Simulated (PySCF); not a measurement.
**C2H7AlF2O: NMR shifts at several levels of theory**

How much do the NMR shifts of C2H7AlF2O (`FC[O+]([AlH3-])CF`) depend on the level of theory, and what does each level cost?

Computed with PySCF 2.14.0, with density-fitted response routines of our own, on a single molecule in the gas phase. Atoms count from 0, in the outputs and in this text.

## (1) The molecule as given

13 atoms, charge 0, multiplicity 1; geometry from: GFN2-xTB. The atoms were then displaced at random by about 0.01 Å, so the start is not that level's minimum.

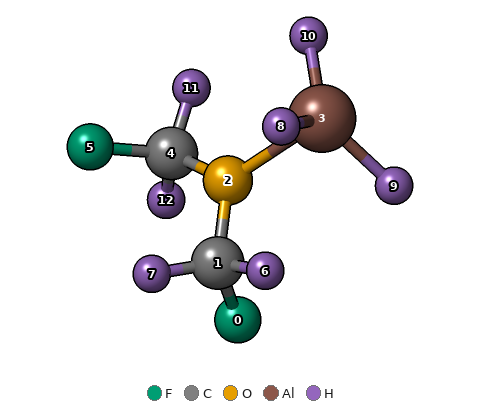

As it starts; fluorine teal, carbon grey, oxygen amber, aluminium brown, hydrogen purple, atoms numbered.

## (2) Geometry optimisation at PBE0-D3(BJ)/def2-SVP

Job settings and geometry (Å):

```
{"job": {"xc": "PBE0", "basis": "def2-SVP", "d3": "d3bj", "grid": 1, "shake": 0.01, "kind": "geom"}, "charge": 0, "multiplicity": 1}
F     -1.488620    -1.278920    -1.049320
C     -1.073040    -0.784430     0.136670
O     -0.036390     0.097310    -0.084440
Al     1.661370    -0.548930     0.649750
C     -0.335480     1.278250    -0.736140
F     -1.135240     2.044210     0.072410
H     -0.653550    -1.619790     0.719160
H     -1.901840    -0.293120     0.634320
H      1.130420    -0.652110     2.167790
H      1.683980    -1.896040    -0.152180
H      2.448180     0.692870     0.178100
H      0.613930     1.824160    -0.874730
H     -0.907890     1.119670    -1.671720
```

The run is started by

```console
> OMP_NUM_THREADS=1 python probes_run.py task.json out
```

One launch serves the whole session: the jobs run in the order shown.

Log:

```text
step   0  E = -596.90326178  max force = 0.031547
step   1  E = -596.91018861  max force = 0.004878
step   2  E = -596.91068910  max force = 0.002757
step   3  E = -596.91079613  max force = 0.000879
step   4  E = -596.91082512  max force = 0.000563
step   5  E = -596.91084834  max force = 0.000716
step   6  E = -596.91086168  max force = 0.000588
step   7  E = -596.91087153  max force = 0.000690
step   8  E = -596.91087750  max force = 0.000490
step   9  E = -596.91088177  max force = 0.000773
step  10  E = -596.91088663  max force = 0.001079
step  11  E = -596.91089747  max force = 0.001132
step  12  E = -596.91091361  max force = 0.001181
step  13  E = -596.91092220  max force = 0.000629
step  14  E = -596.91092335  max force = 0.000400
optimisation converged
```

It took 57 s on 1 thread of Intel Xeon 6975P-C, shared host; peak memory 0.49 GiB.

Step by step:

```tsv
step	energy from step 0 (eV)	largest force component (eV/Å)
0	0.0000	1.6222
1	-0.1885	0.2508
2	-0.2021	0.1418
3	-0.2050	0.0452
4	-0.2058	0.0290
5	-0.2064	0.0368
6	-0.2068	0.0302
7	-0.2071	0.0355
8	-0.2072	0.0252
9	-0.2074	0.0397
10	-0.2075	0.0555
11	-0.2078	0.0582
12	-0.2082	0.0607
13	-0.2085	0.0323
14	-0.2085	0.0206
```

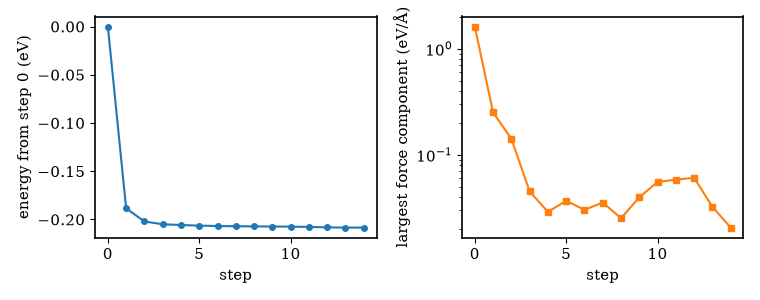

Energy and force, step by step.

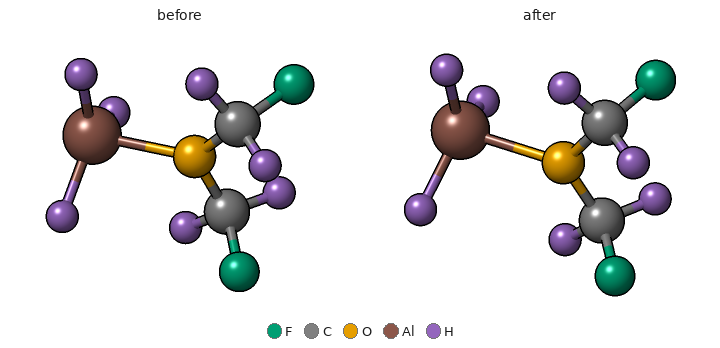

Before and after, at one scale.

Distances of close pairs at the start and the end, largest changes first:

```tsv
bond	before (Å)	after (Å)	change (Å)
O2–Al3	1.959	2.053	+0.094
Al3–H10	1.544	1.601	+0.057
Al3–H9	1.568	1.600	+0.032
C1–O2	1.379	1.410	+0.032
O2–C4	1.382	1.410	+0.028
C4–F5	1.371	1.348	-0.024
C1–H7	1.084	1.101	+0.016
Al3–H8	1.612	1.601	-0.011
```

The next job starts from the end point, and lists it.

```tsv
at the end point	value
point group (found at 0.08 Å tolerance)	C1
rotational constants (GHz, main isotopes)	2.870, 2.120, 1.372
dipole moment (D)	3.48
```

## (3) Nuclear shieldings: HF/pcSseg-1

Job settings and geometry (Å):

```
{"job": {"kind": "nmr", "xc": "HF", "basis": "pcSseg-1", "pop": false}, "charge": 0, "multiplicity": 1}
F     -1.580942    -1.206236    -1.266095
C     -1.200534    -0.821512    -0.034197
O     -0.069175     0.014244    -0.137139
Al     1.680637    -0.518166     0.795904
C     -0.299336     1.284343    -0.704051
F     -0.999410     2.042120     0.162824
H     -0.885996    -1.690469     0.560645
H     -2.019315    -0.264413     0.446672
H      1.181530    -0.503533     2.316771
H      1.857629    -1.953800     0.112729
H      2.525715     0.725986     0.246914
H      0.694327     1.716791    -0.880794
H     -0.879647     1.158014    -1.630574
```

With the program's defaults for keys left out, this is: GIAO HF/pcSseg-1 NMR shielding, non-relativistic, gas phase.

Log:

```text
final grid: 106328 points
cycle   1  E = -595.2198696203  dE =  6.849e-01  |g| = 8.429e-01  |ddm| = 2.824e+00
cycle   2  E = -595.3535317714  dE = -1.337e-01  |g| = 4.518e-01  |ddm| = 7.304e-01
cycle   3  E = -595.3859995207  dE = -3.247e-02  |g| = 6.931e-02  |ddm| = 2.303e-01
cycle   4  E = -595.3873307512  dE = -1.331e-03  |g| = 2.179e-02  |ddm| = 7.793e-02
cycle   5  E = -595.3874627247  dE = -1.320e-04  |g| = 4.181e-03  |ddm| = 2.560e-02
cycle   6  E = -595.3874697948  dE = -7.070e-06  |g| = 1.933e-03  |ddm| = 5.764e-03
cycle   7  E = -595.3874708904  dE = -1.096e-06  |g| = 5.156e-04  |ddm| = 1.949e-03
cycle   8  E = -595.3874710018  dE = -1.115e-07  |g| = 9.795e-05  |ddm| = 6.931e-04
cycle   9  E = -595.3874710065  dE = -4.699e-09  |g| = 1.880e-05  |ddm| = 1.561e-04
cycle  10  E = -595.3874710067  dE = -1.735e-10  |g| = 3.803e-06  |ddm| = 3.238e-05
converged SCF energy = -595.3874710067

GIAO shielding tensors (ppm)
atom      isotropic    diamagn.    paramagn.     s11        s22        s33       span
  0 F      395.093     472.060     -76.966    293.899    399.970    491.411    197.511
  1 C      103.257     237.429    -134.171     88.011     95.413    126.348     38.337
  2 O      248.179     405.951    -157.772    200.560    238.661    305.317    104.757
  3 Al     443.673     791.487    -347.814    429.986    443.972    457.060     27.074
  4 C      102.041     236.957    -134.916     86.888     95.395    123.841     36.953
  5 F      394.097     472.690     -78.593    290.229    398.163    493.897    203.668
  6 H       26.236      28.203      -1.967     21.513     26.810     30.384      8.871
  7 H       26.378      28.118      -1.739     22.241     26.734     30.161      7.920
  8 H       27.700      29.761      -2.061     24.678     26.641     31.781      7.103
  9 H       27.646      29.836      -2.190     24.400     26.860     31.678      7.277
 10 H       27.827      30.159      -2.332     24.614     27.358     31.509      6.894
 11 H       25.971      28.196      -2.225     21.588     26.079     30.246      8.658
 12 H       26.367      27.880      -1.513     22.012     26.842     30.248      8.236
```

It took 4.4 s on 1 thread of Intel Xeon 6975P-C, shared host; peak memory 0.77 GiB.

Shifts follow as δ = σ(reference) − σ, with reference shieldings (ppm) from runs at the same level and on the same kind of geometry: ¹H TMS 31.69, ¹³C TMS 190.8, ¹⁹F CFCl3 246.4, ¹⁷O H2O 333.3, ²⁷Al AlH4- 516.2. The references are single molecules in the gas phase, so shifts against H2O, NH3, PH3, H3PO4 or CFCl3 are not on the usual liquid scales and can be off by tens of ppm. Shifts against hydride references such as AlH4− lie on their own scale. Atoms listed in one row are averaged.

```tsv
atoms	environment	σ (ppm)	δ (ppm)
C1, C4	sp3 CH2 bonded to F and O	102.6	88.2
H6, H7, H11, H12	hydrogen on an sp3 CH2 bonded to F and O	26.24	5.45
H8, H9, H10	hydrogen on an aluminium bonded to O	27.72	3.96
F0, F5	fluorine on an sp3 carbon	394.6	-148.2
O2	donor oxygen of a Lewis adduct	248.2	85.1
Al3	aluminium bonded to O, 3 H	443.7	72.6
```

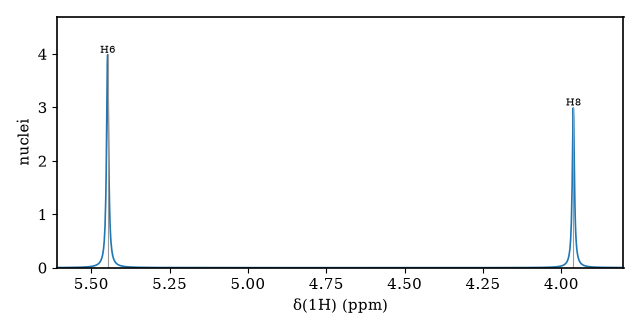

¹H lines at the computed shifts, without couplings. Lines are broadened to a width of 0.01 ppm (Lorentzian).

## (4) Nuclear shieldings: LDA/pcSseg-1

Settings changed since step 3:

```diff
@@ -1,2 +1,2 @@
-{"job": {"kind": "nmr", "xc": "HF", "basis": "pcSseg-1", "pop": false}, "charge": 0, "multiplicity": 1}
+{"job": {"kind": "nmr", "xc": "LDA", "basis": "pcSseg-1", "pop": false}, "charge": 0, "multiplicity": 1}
 F     -1.580942    -1.206236    -1.266095
```

Method: GIAO LDA/pcSseg-1 NMR shielding, non-relativistic, gas phase.

Log:

```text
coarse grid: 11400 points
cycle   1  E = -593.9755219497  dE =  4.786e-01  |g| = 7.159e-01  |ddm| = 2.973e+00
cycle   2  E = -593.8145012843  dE =  1.610e-01  |g| = 1.264e+00  |ddm| = 1.051e+00
cycle   3  E = -594.0574952210  dE = -2.430e-01  |g| = 9.447e-02  |ddm| = 6.775e-01
cycle   4  E = -594.0593920972  dE = -1.897e-03  |g| = 1.924e-02  |ddm| = 8.771e-02
cycle   5  E = -594.0594076509  dE = -1.555e-05  |g| = 1.676e-02  |ddm| = 1.911e-02
cycle   6  E = -594.0594522035  dE = -4.455e-05  |g| = 1.259e-03  |ddm| = 9.293e-03
cycle   7  E = -594.0594524984  dE = -2.948e-07  |g| = 2.865e-04  |ddm| = 1.296e-03
final grid: 106328 points
cycle   8  E = -594.0944695514  dE = -3.885e-05  |g| = 4.591e-03  |ddm| = 1.597e-02
cycle   9  E = -594.0944625926  dE =  6.959e-06  |g| = 7.875e-03  |ddm| = 6.060e-03
cycle  10  E = -594.0944733382  dE = -1.075e-05  |g| = 7.716e-04  |ddm| = 3.805e-03
cycle  11  E = -594.0944734461  dE = -1.080e-07  |g| = 2.540e-04  |ddm| = 7.514e-04
cycle  12  E = -594.0944734564  dE = -1.022e-08  |g| = 1.334e-04  |ddm| = 2.056e-04
cycle  13  E = -594.0944734590  dE = -2.648e-09  |g| = 1.432e-05  |ddm| = 7.285e-05
cycle  14  E = -594.0944734590  dE = -3.661e-11  |g| = 3.343e-06  |ddm| = 1.458e-05
converged SCF energy = -594.0944734590

GIAO shielding tensors (ppm)
atom      isotropic    diamagn.    paramagn.     s11        s22        s33       span
  0 F      351.710     470.932    -119.222    239.380    342.108    473.642    234.262
  1 C       74.593     242.494    -167.901     47.349     69.912    106.517     59.167
  2 O      201.963     400.784    -198.821    155.803    196.283    253.802     97.999
  3 Al     342.681     796.142    -453.461    295.880    325.046    407.116    111.236
  4 C       72.811     242.101    -169.291     45.401     70.230    102.801     57.400
  5 F      350.989     471.730    -120.741    237.812    339.391    475.763    237.952
  6 H       24.926      28.341      -3.415     20.392     26.199     28.185      7.794
  7 H       24.980      28.164      -3.183     20.941     25.970     28.030      7.089
  8 H       25.847      28.867      -3.020     22.770     25.132     29.638      6.868
  9 H       25.799      28.914      -3.115     22.551     25.344     29.501      6.951
 10 H       26.018      29.170      -3.151     22.918     25.754     29.383      6.465
 11 H       24.650      28.495      -3.845     20.621     25.238     28.090      7.469
 12 H       24.922      27.930      -3.008     20.661     25.958     28.148      7.487
```

It took 10 s on 1 thread of Intel Xeon 6975P-C, shared host; peak memory 0.77 GiB.

Key values: δ C1 107.0, F0 -212.1, O2 140.8, Al3 129.2, H6 5.96, H8 4.94 ppm (means over like atoms).

## (5) Shielding tensors: PBE/pcSseg-1

Settings changed since step 4:

```diff
@@ -1,2 +1,2 @@
-{"job": {"kind": "nmr", "xc": "LDA", "basis": "pcSseg-1", "pop": false}, "charge": 0, "multiplicity": 1}
+{"job": {"kind": "nmr", "xc": "PBE", "basis": "pcSseg-1", "pop": false}, "charge": 0, "multiplicity": 1}
 F     -1.580942    -1.206236    -1.266095
```

Level: GIAO PBE/pcSseg-1 NMR shielding, non-relativistic, gas phase.

Log:

```text
coarse grid: 11400 points
cycle   1  E = -597.0090213453  dE =  4.829e-01  |g| = 7.505e-01  |ddm| = 2.974e+00
cycle   2  E = -596.8418620555  dE =  1.672e-01  |g| = 1.297e+00  |ddm| = 1.087e+00
cycle   3  E = -597.0996086423  dE = -2.577e-01  |g| = 9.297e-02  |ddm| = 6.996e-01
cycle   4  E = -597.1015809763  dE = -1.972e-03  |g| = 8.951e-03  |ddm| = 8.967e-02
cycle   5  E = -597.1015931961  dE = -1.222e-05  |g| = 3.592e-03  |ddm| = 9.682e-03
cycle   6  E = -597.1015948729  dE = -1.677e-06  |g| = 2.115e-03  |ddm| = 3.488e-03
final grid: 106328 points
cycle   7  E = -597.1796676346  dE = -2.738e-05  |g| = 1.633e-02  |ddm| = 2.339e-02
cycle   8  E = -597.1795711744  dE =  9.646e-05  |g| = 2.910e-02  |ddm| = 2.119e-02
cycle   9  E = -597.1797146339  dE = -1.435e-04  |g| = 2.018e-03  |ddm| = 1.361e-02
cycle  10  E = -597.1797155119  dE = -8.780e-07  |g| = 5.213e-04  |ddm| = 1.922e-03
cycle  11  E = -597.1797155472  dE = -3.532e-08  |g| = 2.449e-04  |ddm| = 3.788e-04
cycle  12  E = -597.1797155563  dE = -9.113e-09  |g| = 2.083e-05  |ddm| = 1.343e-04
cycle  13  E = -597.1797155564  dE = -9.140e-11  |g| = 5.959e-06  |ddm| = 2.917e-05
converged SCF energy = -597.1797155564

GIAO shielding tensors (ppm)
atom      isotropic    diamagn.    paramagn.     s11        s22        s33       span
  0 F      348.067     471.153    -123.085    238.877    347.559    457.767    218.890
  1 C       77.542     241.960    -164.418     50.303     73.365    108.958     58.655
  2 O      202.346     401.060    -198.714    158.284    198.250    250.504     92.220
  3 Al     373.645     795.655    -422.010    337.559    362.650    420.726     83.167
  4 C       76.021     241.593    -165.572     48.629     73.760    105.675     57.047
  5 F      347.459     471.961    -124.502    236.815    345.319    460.245    223.430
  6 H       25.394      28.850      -3.456     20.904     26.629     28.649      7.745
  7 H       25.421      28.606      -3.185     21.384     26.371     28.507      7.123
  8 H       26.571      29.516      -2.946     23.509     25.809     30.394      6.885
  9 H       26.528      29.570      -3.042     23.305     26.017     30.262      6.957
 10 H       26.739      29.833      -3.094     23.643     26.451     30.123      6.481
 11 H       25.127      28.969      -3.842     21.107     25.726     28.547      7.440
 12 H       25.372      28.356      -2.985     21.117     26.375     28.623      7.505
```

Run time: 12 s. Hardware: 1 thread of Intel Xeon 6975P-C, shared host; peak memory 0.77 GiB.

Key values: δ C1 103.2, F0 -203.0, O2 132.3, Al3 109.2, H6 5.87, H8 4.58 ppm (means over like atoms).

## (6) NMR shieldings: BLYP/pcSseg-1

Settings changed since step 5:

```diff
@@ -1,2 +1,2 @@
-{"job": {"kind": "nmr", "xc": "PBE", "basis": "pcSseg-1", "pop": false}, "charge": 0, "multiplicity": 1}
+{"job": {"kind": "nmr", "xc": "BLYP", "basis": "pcSseg-1", "pop": false}, "charge": 0, "multiplicity": 1}
 F     -1.580942    -1.206236    -1.266095
```

Level: GIAO BLYP/pcSseg-1 NMR shielding, non-relativistic, gas phase.

Log:

```text
coarse grid: 11400 points
cycle   1  E = -597.4384116420  dE =  4.835e-01  |g| = 8.341e-01  |ddm| = 2.983e+00
cycle   2  E = -597.2217466933  dE =  2.167e-01  |g| = 1.462e+00  |ddm| = 1.212e+00
cycle   3  E = -597.5476830238  dE = -3.259e-01  |g| = 1.063e-01  |ddm| = 7.955e-01
cycle   4  E = -597.5502800325  dE = -2.597e-03  |g| = 1.468e-02  |ddm| = 1.053e-01
cycle   5  E = -597.5502916998  dE = -1.167e-05  |g| = 1.315e-02  |ddm| = 1.795e-02
cycle   6  E = -597.5503181712  dE = -2.647e-05  |g| = 2.704e-03  |ddm| = 8.101e-03
cycle   7  E = -597.5503193487  dE = -1.177e-06  |g| = 4.368e-04  |ddm| = 2.064e-03
final grid: 106328 points
cycle   8  E = -597.6279285065  dE = -3.614e-05  |g| = 1.093e-02  |ddm| = 1.941e-02
cycle   9  E = -597.6278855717  dE =  4.293e-05  |g| = 1.951e-02  |ddm| = 1.398e-02
cycle  10  E = -597.6279491596  dE = -6.359e-05  |g| = 1.275e-03  |ddm| = 9.052e-03
cycle  11  E = -597.6279494889  dE = -3.293e-07  |g| = 2.937e-04  |ddm| = 1.188e-03
cycle  12  E = -597.6279495008  dE = -1.190e-08  |g| = 1.750e-04  |ddm| = 2.453e-04
cycle  13  E = -597.6279495056  dE = -4.747e-09  |g| = 1.566e-05  |ddm| = 9.432e-05
cycle  14  E = -597.6279495056  dE = -3.661e-11  |g| = 3.478e-06  |ddm| = 1.474e-05
converged SCF energy = -597.6279495056

GIAO shielding tensors (ppm)
atom      isotropic    diamagn.    paramagn.     s11        s22        s33       span
  0 F      346.327     471.919    -125.592    236.496    349.135    453.351    216.855
  1 C       72.145     241.122    -168.977     45.208     67.478    103.748     58.540
  2 O      196.972     401.609    -204.637    151.699    193.314    245.903     94.204
  3 Al     374.877     795.360    -420.483    341.629    366.751    416.251     74.622
  4 C       70.666     240.769    -170.103     43.552     67.927    100.520     56.968
  5 F      345.810     472.747    -126.937    234.355    346.817    456.259    221.905
  6 H       25.549      29.055      -3.506     21.124     26.803     28.719      7.596
  7 H       25.558      28.791      -3.233     21.556     26.567     28.551      6.995
  8 H       26.915      29.840      -2.925     23.871     26.129     30.744      6.872
  9 H       26.873      29.886      -3.013     23.675     26.327     30.617      6.941
 10 H       27.083      30.128      -3.045     24.014     26.769     30.467      6.452
 11 H       25.270      29.141      -3.871     21.300     25.892     28.618      7.318
 12 H       25.515      28.531      -3.016     21.295     26.584     28.666      7.371
```

Run time: 12 s. Hardware: 1 thread of Intel Xeon 6975P-C, shared host; peak memory 0.77 GiB.

In short: δ C1 103.9, F0 -200.6, O2 136.7, Al3 105.3, H6 5.89, H8 4.40 ppm (means over like atoms).

## (7) Nuclear shieldings: BP86/pcSseg-1

Settings changed since step 6:

```diff
@@ -1,2 +1,2 @@
-{"job": {"kind": "nmr", "xc": "BLYP", "basis": "pcSseg-1", "pop": false}, "charge": 0, "multiplicity": 1}
+{"job": {"kind": "nmr", "xc": "BP86", "basis": "pcSseg-1", "pop": false}, "charge": 0, "multiplicity": 1}
 F     -1.580942    -1.206236    -1.266095
```

Method: GIAO BP86/pcSseg-1 NMR shielding, non-relativistic, gas phase.

Log:

```text
coarse grid: 11400 points
cycle   1  E = -597.5445168573  dE =  4.849e-01  |g| = 7.701e-01  |ddm| = 2.976e+00
cycle   2  E = -597.3671439738  dE =  1.774e-01  |g| = 1.333e+00  |ddm| = 1.085e+00
cycle   3  E = -597.6395130755  dE = -2.724e-01  |g| = 9.215e-02  |ddm| = 7.055e-01
cycle   4  E = -597.6414271373  dE = -1.914e-03  |g| = 1.009e-02  |ddm| = 8.863e-02
cycle   5  E = -597.6414407687  dE = -1.363e-05  |g| = 4.739e-03  |ddm| = 1.127e-02
cycle   6  E = -597.6414434706  dE = -2.702e-06  |g| = 2.631e-03  |ddm| = 3.870e-03
final grid: 106328 points
cycle   7  E = -597.7201254721  dE = -4.786e-05  |g| = 6.742e-03  |ddm| = 1.922e-02
cycle   8  E = -597.7201111749  dE =  1.430e-05  |g| = 1.127e-02  |ddm| = 8.570e-03
cycle   9  E = -597.7201328236  dE = -2.165e-05  |g| = 1.421e-03  |ddm| = 5.598e-03
cycle  10  E = -597.7201331721  dE = -3.485e-07  |g| = 4.650e-04  |ddm| = 1.310e-03
cycle  11  E = -597.7201332073  dE = -3.521e-08  |g| = 1.546e-04  |ddm| = 3.034e-04
cycle  12  E = -597.7201332107  dE = -3.411e-09  |g| = 2.396e-05  |ddm| = 9.041e-05
cycle  13  E = -597.7201332108  dE = -1.025e-10  |g| = 4.237e-06  |ddm| = 2.206e-05
converged SCF energy = -597.7201332108

GIAO shielding tensors (ppm)
atom      isotropic    diamagn.    paramagn.     s11        s22        s33       span
  0 F      349.027     471.269    -122.242    240.348    348.364    458.368    218.020
  1 C       77.058     242.075    -165.017     50.031     73.042    108.101     58.070
  2 O      202.623     401.285    -198.662    158.552    198.143    251.173     92.621
  3 Al     374.120     795.512    -421.392    339.973    364.302    418.084     78.111
  4 C       75.503     241.672    -166.169     48.350     73.376    104.782     56.432
  5 F      348.273     472.065    -123.792    238.108    346.018    460.694    222.586
  6 H       25.452      28.848      -3.397     20.965     26.685     28.705      7.740
  7 H       25.483      28.615      -3.133     21.450     26.426     28.572      7.122
  8 H       26.674      29.583      -2.909     23.627     25.894     30.501      6.874
  9 H       26.627      29.627      -3.001     23.407     26.105     30.369      6.961
 10 H       26.830      29.891      -3.061     23.730     26.525     30.235      6.505
 11 H       25.178      28.965      -3.786     21.161     25.785     28.589      7.428
 12 H       25.433      28.360      -2.927     21.190     26.427     28.682      7.492
```

It took 12 s on 1 thread of Intel Xeon 6975P-C, shared host; peak memory 0.77 GiB.

This run: δ C1 103.5, F0 -203.9, O2 129.9, Al3 107.7, H6 5.88, H8 4.56 ppm (means over like atoms).

## (8) Shielding tensors: OPBE/pcSseg-1

Settings changed since step 7:

```diff
@@ -1,2 +1,2 @@
-{"job": {"kind": "nmr", "xc": "BP86", "basis": "pcSseg-1", "pop": false}, "charge": 0, "multiplicity": 1}
+{"job": {"kind": "nmr", "xc": "OPBE", "basis": "pcSseg-1", "pop": false}, "charge": 0, "multiplicity": 1}
 F     -1.580942    -1.206236    -1.266095
```

Method: GIAO OPBE/pcSseg-1 NMR shielding, non-relativistic, gas phase.

Log:

```text
coarse grid: 11400 points
cycle   1  E = -597.2939292170  dE =  4.694e-01  |g| = 7.436e-01  |ddm| = 2.982e+00
cycle   2  E = -597.1429589147  dE =  1.510e-01  |g| = 1.245e+00  |ddm| = 1.074e+00
cycle   3  E = -597.3846840892  dE = -2.417e-01  |g| = 8.239e-02  |ddm| = 6.815e-01
cycle   4  E = -597.3859819251  dE = -1.298e-03  |g| = 4.051e-02  |ddm| = 8.670e-02
cycle   5  E = -597.3862433373  dE = -2.614e-04  |g| = 1.095e-02  |ddm| = 2.826e-02
cycle   6  E = -597.3862656071  dE = -2.227e-05  |g| = 1.149e-03  |ddm| = 7.163e-03
cycle   7  E = -597.3862658697  dE = -2.626e-07  |g| = 3.187e-04  |ddm| = 1.240e-03
final grid: 106328 points
cycle   8  E = -597.4557007007  dE = -3.821e-05  |g| = 3.637e-02  |ddm| = 4.196e-02
cycle   9  E = -597.4551103529  dE =  5.903e-04  |g| = 6.956e-02  |ddm| = 5.344e-02
cycle  10  E = -597.4558927242  dE = -7.824e-04  |g| = 5.680e-03  |ddm| = 3.882e-02
cycle  11  E = -597.4558992478  dE = -6.524e-06  |g| = 8.464e-04  |ddm| = 5.110e-03
cycle  12  E = -597.4558994004  dE = -1.526e-07  |g| = 1.212e-04  |ddm| = 7.040e-04
cycle  13  E = -597.4558994032  dE = -2.739e-09  |g| = 3.344e-05  |ddm| = 1.303e-04
cycle  14  E = -597.4558994033  dE = -1.805e-10  |g| = 1.316e-05  |ddm| = 2.781e-05
converged SCF energy = -597.4558994033

GIAO shielding tensors (ppm)
atom      isotropic    diamagn.    paramagn.     s11        s22        s33       span
  0 F      351.686     470.669    -118.983    247.963    353.222    453.873    205.910
  1 C       87.132     242.497    -155.365     60.286     83.421    117.690     57.405
  2 O      212.161     401.407    -189.246    172.192    207.162    257.128     84.936
  3 Al     401.302     795.744    -394.442    371.764    393.651    438.489     66.725
  4 C       85.827     242.160    -156.333     58.853     83.800    114.827     55.975
  5 F      351.092     471.455    -120.363    245.568    351.567    456.141    210.573
  6 H       25.473      28.819      -3.346     20.952     26.646     28.821      7.869
  7 H       25.515      28.574      -3.059     21.454     26.328     28.762      7.308
  8 H       26.796      29.641      -2.845     23.758     26.017     30.612      6.853
  9 H       26.750      29.699      -2.949     23.533     26.231     30.484      6.951
 10 H       26.955      29.985      -3.030     23.816     26.681     30.368      6.552
 11 H       25.220      28.928      -3.708     21.143     25.798     28.719      7.576
 12 H       25.462      28.321      -2.859     21.193     26.332     28.860      7.667
```

Run time: 12 s. Hardware: 1 thread of Intel Xeon 6975P-C, shared host; peak memory 0.77 GiB.

This run: δ C1 98.7, F0 -195.4, O2 119.9, Al3 94.6, H6 5.81, H8 4.40 ppm (means over like atoms).

(Continued in part 2 of 2.)
